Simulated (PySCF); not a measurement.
**C₃H₅ClO: NMR shielding calculation**

System: C₃H₅ClO (alpha-epichlorohydrin), SMILES ClC[C@@H]1CO1.
Method: GIAO WP04/pcSseg-2 NMR shielding, non-relativistic, IEF-PCM chloroform (PySCF 2.14.0).

The geometry comes from this level: PBE0-D3(BJ)/def2-TZVP. Figures and captions count atoms from 1; the log counts them from 0 in places.

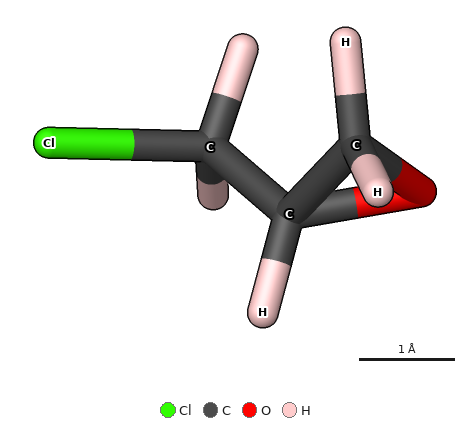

Fig. 1: The structure (stick view, seen at a tilt). Bond lengths as drawn: C–C 1.46 to 1.50 Å, C–Cl 1.78 Å, C–H 1.09 Å and C–O 1.42 Å.

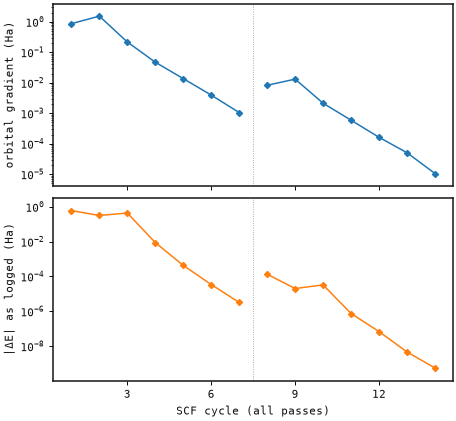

Fig. 2: Convergence of the self-consistent field: orbital gradient and size of the energy change against the SCF cycle. The dotted line marks the change from a coarse to the final integration grid. The first 7 cycles use a coarse grid, the final grid takes over at cycle 8, and the field converges after 14 cycles in all.

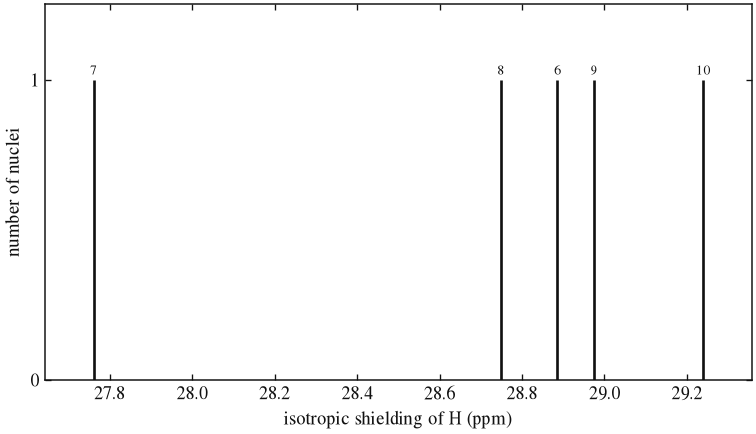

Fig. 3: Isotropic shieldings of the hydrogen nuclei in this fixed geometry, labelled by atom number; shielding grows to the right, so chemical shift grows to the left. The least shielded is H7 (27.8 ppm), the most shielded H10 (29.2 ppm).

The input that produced these results follows, with the program's output.

The input:
```
{"job": {"kind": "nmr", "xc": "WP04", "basis": "pcSseg-2", "pop": false, "solvent": "chloroform"}, "charge": 0, "multiplicity": 1}
Cl     2.390638     0.441538     0.364860
C      1.037406    -0.185480    -0.610072
C     -0.242987     0.463346    -0.191480
C     -1.115536    -0.169353     0.786876
O     -1.415806    -0.218312    -0.600781
H      0.987208    -1.263601    -0.464237
H      1.267859     0.027482    -1.653486
H     -0.277682     1.545549    -0.299522
H     -1.784600     0.442976     1.384681
H     -0.814497    -1.114701     1.231645
```

The first line tells a small driver script what to run in PySCF; the rest is the geometry in Å.

Command:
```bash
OMP_NUM_THREADS=1 python <driver script> task.json out
```

Log:
```
coarse grid: 9072 points
cycle   1  E = -661.2957330115  dE =  6.053e-01  |g| = 8.661e-01  |ddm| = 2.059e+00
cycle   2  E = -660.9796649619  dE =  3.161e-01  |g| = 1.531e+00  |ddm| = 1.523e+00
cycle   3  E = -661.4184251837  dE = -4.388e-01  |g| = 2.171e-01  |ddm| = 1.161e+00
cycle   4  E = -661.4272583614  dE = -8.833e-03  |g| = 4.729e-02  |ddm| = 1.863e-01
cycle   5  E = -661.4276896684  dE = -4.313e-04  |g| = 1.368e-02  |ddm| = 4.625e-02
cycle   6  E = -661.4277241209  dE = -3.445e-05  |g| = 3.952e-03  |ddm| = 1.194e-02
cycle   7  E = -661.4277273282  dE = -3.207e-06  |g| = 1.056e-03  |ddm| = 3.671e-03
final grid: 83440 points
cycle   8  E = -661.4331943676  dE = -1.347e-04  |g| = 8.290e-03  |ddm| = 5.568e-02
cycle   9  E = -661.4331740809  dE =  2.029e-05  |g| = 1.316e-02  |ddm| = 1.149e-02
cycle  10  E = -661.4332069852  dE = -3.290e-05  |g| = 2.138e-03  |ddm| = 7.375e-03
cycle  11  E = -661.4332077341  dE = -7.489e-07  |g| = 5.920e-04  |ddm| = 1.511e-03
cycle  12  E = -661.4332078028  dE = -6.868e-08  |g| = 1.630e-04  |ddm| = 4.716e-04
cycle  13  E = -661.4332078074  dE = -4.629e-09  |g| = 5.095e-05  |ddm| = 1.649e-04
cycle  14  E = -661.4332078080  dE = -5.609e-10  |g| = 1.060e-05  |ddm| = 3.779e-05
converged SCF energy = -661.4332078080

GIAO shielding tensors (ppm)
atom      isotropic    diamagn.    paramagn.     s11        s22        s33       span
  0 Cl     851.658    1150.291    -298.632    703.267    749.165   1102.543    399.276
  1 C      118.775     242.471    -123.695     89.471    117.406    149.447     59.976
  2 C      117.395     245.713    -128.318     60.165    131.791    160.228    100.064
  3 C      121.390     248.009    -126.620     76.394    132.669    155.105     78.711
  4 O      291.594     393.376    -101.782    133.233    345.683    395.866    262.634
  5 H       28.886      29.966      -1.080     23.636     29.424     33.597      9.961
  6 H       27.761      28.292      -0.530     21.973     27.979     33.332     11.359
  7 H       28.749      29.681      -0.932     22.908     28.150     35.187     12.279
  8 H       28.974      29.519      -0.545     24.544     26.113     36.266     11.722
  9 H       29.239      30.971      -1.732     25.140     27.620     34.957      9.816
```

Results in brief:

```csv
quantity,value
outcome,converged
total energy,−661.433208 hartree
HOMO,−9.25 eV
LUMO,−1.57 eV
dipole moment,0.68 D
"isotropic shielding, Cl",851.7 ppm
"isotropic shielding, C",117.4 to 121.4 ppm
"isotropic shielding, O",291.6 ppm
"isotropic shielding, H",27.8 to 29.2 ppm
hardware,"1 CPU thread, shared host"
wall time,38 s
peak memory,1.2 GiB
```

Hardware used: one thread of Arm Neoverse V1. The machine was shared with other jobs.
